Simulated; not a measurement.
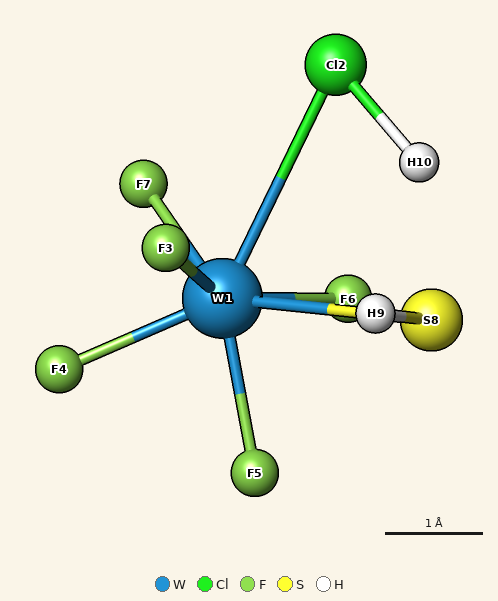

**Figure 1.** The starting structure (ball-and-stick view, seen at a tilt; atoms are numbered from 1 in the order of the input). Sticks mark near contacts.

**Run report: WH2SClF5, molecular dynamics (part 1 of 5)**

- system: WH2SClF5
- method: RHF/def2-SVP

It belongs to a series of runs on one base structure; here: dynamics from the highest image of the converged band. Figures and captions count atoms from 1; the log counts them from 0 in places.

**What the program printed**
```
Engine: dft, aarch64-unknown-linux-gnu
Functional definition: HF
  exchange = exact_x
  correlation = 0
1512 factors; integrals over basis functions are off by at most 3.3e-4 eV
mean field evaluation 1: about -38660.4934 eV, gradient 7.8e1 eV
mean field evaluation 2: about -38660.8125 eV, gradient 7.9e1 eV
mean field evaluation 4: about -38672.8447 eV, gradient 4.3e0 eV
mean field evaluation 8: about -38672.9638 eV, gradient 7.5e-1 eV
mean field evaluation 16: about -38672.9672 eV, gradient 1.1e-5 eV
mean field -38672.96716442 eV, -1421.2053298138 hartree, gradient 1.1e-5 eV, S^2 0.000000; 0 other end points of the search recorded, 0 dependent functions left out
the calculation of the forces begins
reference -38672.96716442 eV, -1421.2053298138 hartree; 47, 47 occupied and 101, 101 virtual orbitals, 1512 factors
md step     0: t =     0.00 fs  T =   100.0 K  F+E_penalty+E_count = -38672.96716442 eV  E_kin = 0.103408 eV  conserved = -38672.86375642 eV  (43 SCF iters)
these checks for a lower state are left out or cut short: starts, cluster_reference, orbital_swaps, neighbouring_geometries, increment
1512 factors; integrals over basis functions are off by at most 3.3e-4 eV
mean field -38672.96684108 eV, -1421.2053179313 hartree, gradient 1.1e-5 eV, S^2 0.000000; 0 other end points of the search recorded, 0 dependent functions left out
the calculation of the forces begins
reference -38672.96684108 eV, -1421.2053179313 hartree; 47, 47 occupied and 101, 101 virtual orbitals, 1512 factors
md step     1: t =     0.50 fs  T =    99.7 K  F+E_penalty+E_count = -38672.96684108 eV  E_kin = 0.103085 eV  conserved = -38672.86375611 eV  (45 SCF iters)
[... from here on the SCF iterations and repeated set-up lines of each step are left out, up to the last step ...]
md step     2: t =     1.00 fs  T =    98.9 K  F+E_penalty+E_count = -38672.96603978 eV  E_kin = 0.102285 eV  conserved = -38672.86375502 eV  (45 SCF iters)
md step     3: t =     1.50 fs  T =    97.7 K  F+E_penalty+E_count = -38672.96477707 eV  E_kin = 0.101024 eV  conserved = -38672.86375300 eV  (45 SCF iters)
md step     4: t =     2.00 fs  T =    96.1 K  F+E_penalty+E_count = -38672.96308229 eV  E_kin = 0.099332 eV  conserved = -38672.86375031 eV  (45 SCF iters)
md step     5: t =     2.50 fs  T =    94.0 K  F+E_penalty+E_count = -38672.96099621 eV  E_kin = 0.097249 eV  conserved = -38672.86374705 eV  (46 SCF iters)
md step     6: t =     3.00 fs  T =    91.7 K  F+E_penalty+E_count = -38672.95857065 eV  E_kin = 0.094827 eV  conserved = -38672.86374323 eV  (45 SCF iters)
md step     7: t =     3.50 fs  T =    89.1 K  F+E_penalty+E_count = -38672.95586768 eV  E_kin = 0.092129 eV  conserved = -38672.86373856 eV  (46 SCF iters)
md step     8: t =     4.00 fs  T =    86.3 K  F+E_penalty+E_count = -38672.95296045 eV  E_kin = 0.089227 eV  conserved = -38672.86373335 eV  (46 SCF iters)
md step     9: t =     4.50 fs  T =    83.4 K  F+E_penalty+E_count = -38672.94993216 eV  E_kin = 0.086205 eV  conserved = -38672.86372744 eV  (44 SCF iters)
md step    10: t =     5.00 fs  T =    80.4 K  F+E_penalty+E_count = -38672.94687711 eV  E_kin = 0.083156 eV  conserved = -38672.86372076 eV  (46 SCF iters)
md step    11: t =     5.50 fs  T =    77.5 K  F+E_penalty+E_count = -38672.94390165 eV  E_kin = 0.080188 eV  conserved = -38672.86371318 eV  (45 SCF iters)
md step    12: t =     6.00 fs  T =    74.9 K  F+E_penalty+E_count = -38672.94112595 eV  E_kin = 0.077421 eV  conserved = -38672.86370470 eV  (45 SCF iters)
md step    13: t =     6.50 fs  T =    72.5 K  F+E_penalty+E_count = -38672.93868615 eV  E_kin = 0.074991 eV  conserved = -38672.86369492 eV  (45 SCF iters)
md step    14: t =     7.00 fs  T =    70.6 K  F+E_penalty+E_count = -38672.93673859 eV  E_kin = 0.073055 eV  conserved = -38672.86368350 eV  (45 SCF iters)
md step    15: t =     7.50 fs  T =    69.4 K  F+E_penalty+E_count = -38672.93546512 eV  E_kin = 0.071795 eV  conserved = -38672.86367030 eV  (45 SCF iters)
md step    16: t =     8.00 fs  T =    69.1 K  F+E_penalty+E_count = -38672.93507913 eV  E_kin = 0.071425 eV  conserved = -38672.86365441 eV  (45 SCF iters)
md step    17: t =     8.50 fs  T =    69.8 K  F+E_penalty+E_count = -38672.93583522 eV  E_kin = 0.072200 eV  conserved = -38672.86363542 eV  (45 SCF iters)
md step    18: t =     9.00 fs  T =    72.0 K  F+E_penalty+E_count = -38672.93803841 eV  E_kin = 0.074426 eV  conserved = -38672.86361276 eV  (45 SCF iters)
md step    19: t =     9.50 fs  T =    75.9 K  F+E_penalty+E_count = -38672.94205416 eV  E_kin = 0.078468 eV  conserved = -38672.86358611 eV  (78 SCF iters)
md step    20: t =    10.00 fs  T =    82.0 K  F+E_penalty+E_count = -38672.94831555 eV  E_kin = 0.084760 eV  conserved = -38672.86355578 eV  (45 SCF iters)
md step    21: t =    10.50 fs  T =    90.7 K  F+E_penalty+E_count = -38672.95732244 eV  E_kin = 0.093799 eV  conserved = -38672.86352331 eV  (45 SCF iters)
md step    22: t =    11.00 fs  T =   102.6 K  F+E_penalty+E_count = -38672.96962322 eV  E_kin = 0.106131 eV  conserved = -38672.86349197 eV  (45 SCF iters)
md step    23: t =    11.50 fs  T =   118.3 K  F+E_penalty+E_count = -38672.98576767 eV  E_kin = 0.122298 eV  conserved = -38672.86346943 eV  (45 SCF iters)
md step    24: t =    12.00 fs  T =   138.0 K  F+E_penalty+E_count = -38673.00620713 eV  E_kin = 0.142740 eV  conserved = -38672.86346762 eV  (44 SCF iters)
md step    25: t =    12.50 fs  T =   162.1 K  F+E_penalty+E_count = -38673.03112608 eV  E_kin = 0.167622 eV  conserved = -38672.86350418 eV  (44 SCF iters)
md step    26: t =    13.00 fs  T =   190.1 K  F+E_penalty+E_count = -38673.06019356 eV  E_kin = 0.196591 eV  conserved = -38672.86360256 eV  (44 SCF iters)
md step    27: t =    13.50 fs  T =   220.9 K  F+E_penalty+E_count = -38673.09225296 eV  E_kin = 0.228470 eV  conserved = -38672.86378301 eV  (44 SCF iters)
md step    28: t =    14.00 fs  T =   252.4 K  F+E_penalty+E_count = -38673.12505457 eV  E_kin = 0.261004 eV  conserved = -38672.86405061 eV  (44 SCF iters)
md step    29: t =    14.50 fs  T =   281.3 K  F+E_penalty+E_count = -38673.15523208 eV  E_kin = 0.290860 eV  conserved = -38672.86437216 eV  (44 SCF iters)
md step    30: t =    15.00 fs  T =   303.8 K  F+E_penalty+E_count = -38673.17883650 eV  E_kin = 0.314180 eV  conserved = -38672.86465651 eV  (44 SCF iters)
md step    31: t =    15.50 fs  T =   317.1 K  F+E_penalty+E_count = -38673.19269154 eV  E_kin = 0.327932 eV  conserved = -38672.86475909 eV  (44 SCF iters)
md step    32: t =    16.00 fs  T =   321.0 K  F+E_penalty+E_count = -38673.19645321 eV  E_kin = 0.331913 eV  conserved = -38672.86454021 eV  (44 SCF iters)
md step    33: t =    16.50 fs  T =   319.6 K  F+E_penalty+E_count = -38673.19447096 eV  E_kin = 0.330488 eV  conserved = -38672.86398317 eV  (44 SCF iters)
md step    34: t =    17.00 fs  T =   321.5 K  F+E_penalty+E_count = -38673.19577709 eV  E_kin = 0.332481 eV  conserved = -38672.86329631 eV  (45 SCF iters)
md step    35: t =    17.50 fs  T =   336.5 K  F+E_penalty+E_count = -38673.21086523 eV  E_kin = 0.347999 eV  conserved = -38672.86286601 eV  (45 SCF iters)
md step    36: t =    18.00 fs  T =   370.5 K  F+E_penalty+E_count = -38673.24608831 eV  E_kin = 0.383077 eV  conserved = -38672.86301144 eV  (44 SCF iters)
md step    37: t =    18.50 fs  T =   421.1 K  F+E_penalty+E_count = -38673.29918198 eV  E_kin = 0.435458 eV  conserved = -38672.86372446 eV  (43 SCF iters)
md step    38: t =    19.00 fs  T =   478.5 K  F+E_penalty+E_count = -38673.35947642 eV  E_kin = 0.494811 eV  conserved = -38672.86466523 eV  (44 SCF iters)
md step    39: t =    19.50 fs  T =   529.4 K  F+E_penalty+E_count = -38673.41284195 eV  E_kin = 0.547426 eV  conserved = -38672.86541588 eV  (43 SCF iters)
md step    40: t =    20.00 fs  T =   562.9 K  F+E_penalty+E_count = -38673.44783311 eV  E_kin = 0.582098 eV  conserved = -38672.86573464 eV  (43 SCF iters)
md step    41: t =    20.50 fs  T =   574.2 K  F+E_penalty+E_count = -38673.45939813 eV  E_kin = 0.593781 eV  conserved = -38672.86561672 eV  (44 SCF iters)
md step    42: t =    21.00 fs  T =   564.7 K  F+E_penalty+E_count = -38673.44913842 eV  E_kin = 0.583936 eV  conserved = -38672.86520258 eV  (43 SCF iters)
md step    43: t =    21.50 fs  T =   540.3 K  F+E_penalty+E_count = -38673.42335839 eV  E_kin = 0.558670 eV  conserved = -38672.86468855 eV  (43 SCF iters)
md step    44: t =    22.00 fs  T =   508.9 K  F+E_penalty+E_count = -38673.39041178 eV  E_kin = 0.526258 eV  conserved = -38672.86415422 eV  (44 SCF iters)
md step    45: t =    22.50 fs  T =   478.7 K  F+E_penalty+E_count = -38673.35877239 eV  E_kin = 0.495064 eV  conserved = -38672.86370880 eV  (44 SCF iters)
md step    46: t =    23.00 fs  T =   456.6 K  F+E_penalty+E_count = -38673.33557670 eV  E_kin = 0.472182 eV  conserved = -38672.86339451 eV  (43 SCF iters)
md step    47: t =    23.50 fs  T =   447.4 K  F+E_penalty+E_count = -38673.32591450 eV  E_kin = 0.462685 eV  conserved = -38672.86322965 eV  (44 SCF iters)
md step    48: t =    24.00 fs  T =   453.8 K  F+E_penalty+E_count = -38673.33247812 eV  E_kin = 0.469256 eV  conserved = -38672.86322250 eV  (44 SCF iters)
md step    49: t =    24.50 fs  T =   475.8 K  F+E_penalty+E_count = -38673.35539896 eV  E_kin = 0.492021 eV  conserved = -38672.86337829 eV  (44 SCF iters)
md step    50: t =    25.00 fs  T =   511.1 K  F+E_penalty+E_count = -38673.39217163 eV  E_kin = 0.528470 eV  conserved = -38672.86370171 eV  (44 SCF iters)
md step    51: t =    25.50 fs  T =   554.6 K  F+E_penalty+E_count = -38673.43765448 eV  E_kin = 0.573477 eV  conserved = -38672.86417771 eV  (44 SCF iters)
md step    52: t =    26.00 fs  T =   599.1 K  F+E_penalty+E_count = -38673.48432094 eV  E_kin = 0.619551 eV  conserved = -38672.86477003 eV  (44 SCF iters)
md step    53: t =    26.50 fs  T =   635.9 K  F+E_penalty+E_count = -38673.52297544 eV  E_kin = 0.657590 eV  conserved = -38672.86538582 eV  (44 SCF iters)
md step    54: t =    27.00 fs  T =   656.1 K  F+E_penalty+E_count = -38673.54432866 eV  E_kin = 0.678471 eV  conserved = -38672.86585743 eV  (43 SCF iters)
md step    55: t =    27.50 fs  T =   653.4 K  F+E_penalty+E_count = -38673.54166421 eV  E_kin = 0.675707 eV  conserved = -38672.86595677 eV  (71 SCF iters)
md step    56: t =    28.00 fs  T =   627.4 K  F+E_penalty+E_count = -38673.51427384 eV  E_kin = 0.648786 eV  conserved = -38672.86548756 eV  (44 SCF iters)
md step    57: t =    28.50 fs  T =   585.8 K  F+E_penalty+E_count = -38673.47018896 eV  E_kin = 0.605728 eV  conserved = -38672.86446121 eV  (44 SCF iters)
md step    58: t =    29.00 fs  T =   543.9 K  F+E_penalty+E_count = -38673.42564183 eV  E_kin = 0.562400 eV  conserved = -38672.86324190 eV  (44 SCF iters)
md step    59: t =    29.50 fs  T =   519.2 K  F+E_penalty+E_count = -38673.39936202 eV  E_kin = 0.536919 eV  conserved = -38672.86244336 eV  (44 SCF iters)
md step    60: t =    30.00 fs  T =   523.1 K  F+E_penalty+E_count = -38673.40346373 eV  E_kin = 0.540944 eV  conserved = -38672.86251930 eV  (44 SCF iters)
md step    61: t =    30.50 fs  T =   554.5 K  F+E_penalty+E_count = -38673.43682554 eV  E_kin = 0.573435 eV  conserved = -38672.86339059 eV  (44 SCF iters)
md step    62: t =    31.00 fs  T =   601.2 K  F+E_penalty+E_count = -38673.48617615 eV  E_kin = 0.621656 eV  conserved = -38672.86452011 eV  (44 SCF iters)
md step    63: t =    31.50 fs  T =   646.5 K  F+E_penalty+E_count = -38673.53388713 eV  E_kin = 0.668542 eV  conserved = -38672.86534556 eV  (44 SCF iters)
md step    64: t =    32.00 fs  T =   677.7 K  F+E_penalty+E_count = -38673.56642118 eV  E_kin = 0.700808 eV  conserved = -38672.86561314 eV  (44 SCF iters)
md step    65: t =    32.50 fs  T =   689.6 K  F+E_penalty+E_count = -38673.57850842 eV  E_kin = 0.713122 eV  conserved = -38672.86538642 eV  (44 SCF iters)
md step    66: t =    33.00 fs  T =   684.4 K  F+E_penalty+E_count = -38673.57258709 eV  E_kin = 0.707710 eV  conserved = -38672.86487734 eV  (44 SCF iters)
md step    67: t =    33.50 fs  T =   668.7 K  F+E_penalty+E_count = -38673.55581126 eV  E_kin = 0.691519 eV  conserved = -38672.86429220 eV  (44 SCF iters)
md step    68: t =    34.00 fs  T =   651.0 K  F+E_penalty+E_count = -38673.53690367 eV  E_kin = 0.673135 eV  conserved = -38672.86376881 eV  (44 SCF iters)
md step    69: t =    34.50 fs  T =   638.8 K  F+E_penalty+E_count = -38673.52391465 eV  E_kin = 0.660537 eV  conserved = -38672.86337806 eV  (44 SCF iters)
md step    70: t =    35.00 fs  T =   638.1 K  F+E_penalty+E_count = -38673.52297962 eV  E_kin = 0.659832 eV  conserved = -38672.86314742 eV  (44 SCF iters)
md step    71: t =    35.50 fs  T =   652.5 K  F+E_penalty+E_count = -38673.53777058 eV  E_kin = 0.674687 eV  conserved = -38672.86308376 eV  (44 SCF iters)
md step    72: t =    36.00 fs  T =   682.9 K  F+E_penalty+E_count = -38673.56931044 eV  E_kin = 0.706123 eV  conserved = -38672.86318783 eV  (44 SCF iters)
md step    73: t =    36.50 fs  T =   727.7 K  F+E_penalty+E_count = -38673.61593751 eV  E_kin = 0.752479 eV  conserved = -38672.86345822 eV  (43 SCF iters)
md step    74: t =    37.00 fs  T =   782.8 K  F+E_penalty+E_count = -38673.67335931 eV  E_kin = 0.809474 eV  conserved = -38672.86388484 eV  (43 SCF iters)
md step    75: t =    37.50 fs  T =   841.8 K  F+E_penalty+E_count = -38673.73488974 eV  E_kin = 0.870456 eV  conserved = -38672.86443345 eV  (43 SCF iters)
md step    76: t =    38.00 fs  T =   896.5 K  F+E_penalty+E_count = -38673.79210550 eV  E_kin = 0.927084 eV  conserved = -38672.86502151 eV  (44 SCF iters)
md step    77: t =    38.50 fs  T =   938.8 K  F+E_penalty+E_count = -38673.83625732 eV  E_kin = 0.970760 eV  conserved = -38672.86549757 eV  (43 SCF iters)
md step    78: t =    39.00 fs  T =   962.2 K  F+E_penalty+E_count = -38673.86068336 eV  E_kin = 0.995031 eV  conserved = -38672.86565203 eV  (44 SCF iters)
md step    79: t =    39.50 fs  T =   965.8 K  F+E_penalty+E_count = -38673.86396450 eV  E_kin = 0.998669 eV  conserved = -38672.86529546 eV  (44 SCF iters)
md step    80: t =    40.00 fs  T =   955.5 K  F+E_penalty+E_count = -38673.85253510 eV  E_kin = 0.988114 eV  conserved = -38672.86442155 eV  (43 SCF iters)
md step    81: t =    40.50 fs  T =   944.8 K  F+E_penalty+E_count = -38673.84039745 eV  E_kin = 0.977049 eV  conserved = -38672.86334879 eV  (43 SCF iters)
md step    82: t =    41.00 fs  T =   949.1 K  F+E_penalty+E_count = -38673.84407950 eV  E_kin = 0.981435 eV  conserved = -38672.86264448 eV  (43 SCF iters)
md step    83: t =    41.50 fs  T =   978.1 K  F+E_penalty+E_count = -38673.87421079 eV  E_kin = 1.011454 eV  conserved = -38672.86275699 eV  (43 SCF iters)
md step    84: t =    42.00 fs  T =  1030.3 K  F+E_penalty+E_count = -38673.92906657 eV  E_kin = 1.065423 eV  conserved = -38672.86364366 eV  (43 SCF iters)
md step    85: t =    42.50 fs  T =  1093.2 K  F+E_penalty+E_count = -38673.99522609 eV  E_kin = 1.130423 eV  conserved = -38672.86480344 eV  (43 SCF iters)
md step    86: t =    43.00 fs  T =  1150.0 K  F+E_penalty+E_count = -38674.05486272 eV  E_kin = 1.189184 eV  conserved = -38672.86567848 eV  (43 SCF iters)
md step    87: t =    43.50 fs  T =  1187.6 K  F+E_penalty+E_count = -38674.09406434 eV  E_kin = 1.228069 eV  conserved = -38672.86599495 eV  (43 SCF iters)
md step    88: t =    44.00 fs  T =  1200.5 K  F+E_penalty+E_count = -38674.10720821 eV  E_kin = 1.241410 eV  conserved = -38672.86579809 eV  (72 SCF iters)
md step    89: t =    44.50 fs  T =  1190.7 K  F+E_penalty+E_count = -38674.09661876 eV  E_kin = 1.231325 eV  conserved = -38672.86529352 eV  (43 SCF iters)
md step    90: t =    45.00 fs  T =  1165.2 K  F+E_penalty+E_count = -38674.06964969 eV  E_kin = 1.204959 eV  conserved = -38672.86469116 eV  (43 SCF iters)
md step    91: t =    45.50 fs  T =  1132.7 K  F+E_penalty+E_count = -38674.03548869 eV  E_kin = 1.171353 eV  conserved = -38672.86413590 eV  (43 SCF iters)
md step    92: t =    46.00 fs  T =  1101.6 K  F+E_penalty+E_count = -38674.00283137 eV  E_kin = 1.139128 eV  conserved = -38672.86370328 eV  (42 SCF iters)
md step    93: t =    46.50 fs  T =  1078.4 K  F+E_penalty+E_count = -38673.97858009 eV  E_kin = 1.115158 eV  conserved = -38672.86342233 eV  (43 SCF iters)
md step    94: t =    47.00 fs  T =  1067.6 K  F+E_penalty+E_count = -38673.96727760 eV  E_kin = 1.103979 eV  conserved = -38672.86329847 eV  (43 SCF iters)
md step    95: t =    47.50 fs  T =  1071.1 K  F+E_penalty+E_count = -38673.97093668 eV  E_kin = 1.107605 eV  conserved = -38672.86333156 eV  (43 SCF iters)
md step    96: t =    48.00 fs  T =  1088.4 K  F+E_penalty+E_count = -38673.98899823 eV  E_kin = 1.125498 eV  conserved = -38672.86350071 eV  (43 SCF iters)
md step    97: t =    48.50 fs  T =  1116.5 K  F+E_penalty+E_count = -38674.01843586 eV  E_kin = 1.154595 eV  conserved = -38672.86384086 eV  (44 SCF iters)
md step    98: t =    49.00 fs  T =  1150.2 K  F+E_penalty+E_count = -38674.05374251 eV  E_kin = 1.189425 eV  conserved = -38672.86431795 eV  (43 SCF iters)
md step    99: t =    49.50 fs  T =  1182.2 K  F+E_penalty+E_count = -38674.08734054 eV  E_kin = 1.222456 eV  conserved = -38672.86488462 eV  (44 SCF iters)
md step   100: t =    50.00 fs  T =  1203.9 K  F+E_penalty+E_count = -38674.11041276 eV  E_kin = 1.244974 eV  conserved = -38672.86543878 eV  (43 SCF iters)
md step   101: t =    50.50 fs  T =  1207.6 K  F+E_penalty+E_count = -38674.11459181 eV  E_kin = 1.248782 eV  conserved = -38672.86581013 eV  (43 SCF iters)
md step   102: t =    51.00 fs  T =  1188.3 K  F+E_penalty+E_count = -38674.09462385 eV  E_kin = 1.228835 eV  conserved = -38672.86578847 eV  (43 SCF iters)
md step   103: t =    51.50 fs  T =  1147.2 K  F+E_penalty+E_count = -38674.05148736 eV  E_kin = 1.186261 eV  conserved = -38672.86522619 eV  (43 SCF iters)
md step   104: t =    52.00 fs  T =  1092.9 K  F+E_penalty+E_count = -38673.99436312 eV  E_kin = 1.130159 eV  conserved = -38672.86420423 eV  (43 SCF iters)
md step   105: t =    52.50 fs  T =  1040.5 K  F+E_penalty+E_count = -38673.93910206 eV  E_kin = 1.075988 eV  conserved = -38672.86311424 eV  (43 SCF iters)
md step   106: t =    53.00 fs  T =  1005.3 K  F+E_penalty+E_count = -38673.90213443 eV  E_kin = 1.039603 eV  conserved = -38672.86253174 eV  (43 SCF iters)
md step   107: t =    53.50 fs  T =   995.5 K  F+E_penalty+E_count = -38673.89222514 eV  E_kin = 1.029455 eV  conserved = -38672.86277004 eV  (43 SCF iters)
md step   108: t =    54.00 fs  T =  1007.8 K  F+E_penalty+E_count = -38673.90583189 eV  E_kin = 1.042180 eV  conserved = -38672.86365143 eV  (44 SCF iters)
md step   109: t =    54.50 fs  T =  1029.9 K  F+E_penalty+E_count = -38673.92961327 eV  E_kin = 1.064959 eV  conserved = -38672.86465446 eV  (43 SCF iters)
md step   110: t =    55.00 fs  T =  1047.0 K  F+E_penalty+E_count = -38673.94800545 eV  E_kin = 1.082693 eV  conserved = -38672.86531206 eV  (43 SCF iters)
md step   111: t =    55.50 fs  T =  1049.1 K  F+E_penalty+E_count = -38673.95027004 eV  E_kin = 1.084815 eV  conserved = -38672.86545489 eV  (43 SCF iters)
md step   112: t =    56.00 fs  T =  1033.0 K  F+E_penalty+E_count = -38673.93335496 eV  E_kin = 1.068178 eV  conserved = -38672.86517699 eV  (43 SCF iters)
md step   113: t =    56.50 fs  T =  1002.0 K  F+E_penalty+E_count = -38673.90079954 eV  E_kin = 1.036123 eV  conserved = -38672.86467661 eV  (43 SCF iters)
md step   114: t =    57.00 fs  T =   962.9 K  F+E_penalty+E_count = -38673.85987795 eV  E_kin = 0.995745 eV  conserved = -38672.86413323 eV  (44 SCF iters)
md step   115: t =    57.50 fs  T =   923.7 K  F+E_penalty+E_count = -38673.81884259 eV  E_kin = 0.955181 eV  conserved = -38672.86366188 eV  (43 SCF iters)
md step   116: t =    58.00 fs  T =   891.3 K  F+E_penalty+E_count = -38673.78504496 eV  E_kin = 0.921726 eV  conserved = -38672.86331943 eV  (43 SCF iters)
md step   117: t =    58.50 fs  T =   871.1 K  F+E_penalty+E_count = -38673.76392928 eV  E_kin = 0.900802 eV  conserved = -38672.86312698 eV  (44 SCF iters)
md step   118: t =    59.00 fs  T =   866.0 K  F+E_penalty+E_count = -38673.75860326 eV  E_kin = 0.895514 eV  conserved = -38672.86308953 eV  (44 SCF iters)
md step   119: t =    59.50 fs  T =   876.6 K  F+E_penalty+E_count = -38673.76969623 eV  E_kin = 0.906488 eV  conserved = -38672.86320821 eV  (44 SCF iters)
```

Run time: the run behind this (10 atoms in its input) took 6.7 min (wall time) on 4 threads of Arm Neoverse V2, with a peak memory of 0.46 GiB. Launch command: `dft run input.yaml --threads 4 --pin off --max-ram 5120MiB --backend cpu --events-out ev --progress --plain --runs-dir out`. The host was shared, and the program was a development build.
